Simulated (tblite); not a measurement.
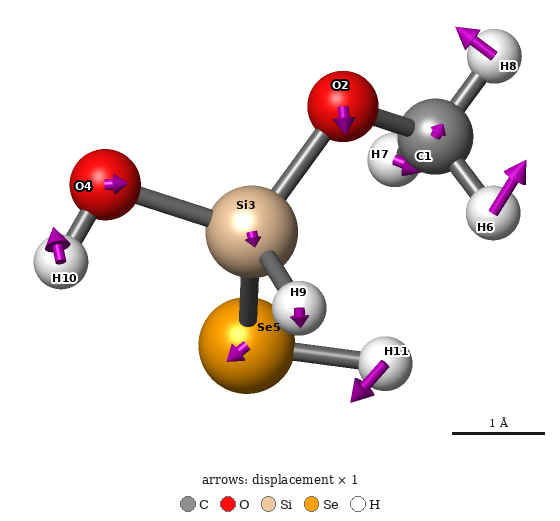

This is a relaxation of CH6O2SeSi. The starting structure is drawn; purple arrows show the displacements, at their true length. The two geometries are superimposed by the best rigid fit.

The picture is a ball-and-stick view, seen at a tilt.

The calculation used tblite 0.8.0, GFN2-xTB geometry optimisation, dihedral held, gas phase. 

Q: Which element moves most?

A: Hydrogen: up to 0.70 Å, against 0.32 Å for oxygen.

Q: What did the optimiser do to the structure, and how much energy did it gain?

A: The largest move after the best rigid fit is that of H6, 0.70 Å. Largest moves by element: H 0.70 Å, O 0.32 Å, Se 0.29 Å, Si 0.18 Å, C 0.18 Å. Near-neighbour distances that change, for instance: Si3–O4 1.731 → 1.609 Å, O2–Si3 1.721 → 1.604 Å, Se5–H11 1.533 → 1.433 Å, O4–H10 0.997 → 0.952 Å. Among the angles between lasting bonds that change: C1–O2–Si3 109.1° → 130.6°, Si3–O4–H10 103.9° → 121.4°, O2–Si3–O4 109.5° → 103.8°. Among other motions, groups turn about C1–O2 by about 25°, Si3–O4 by about 20°. After 105 geometry steps the energy has fallen by 74.6 kJ/mol.
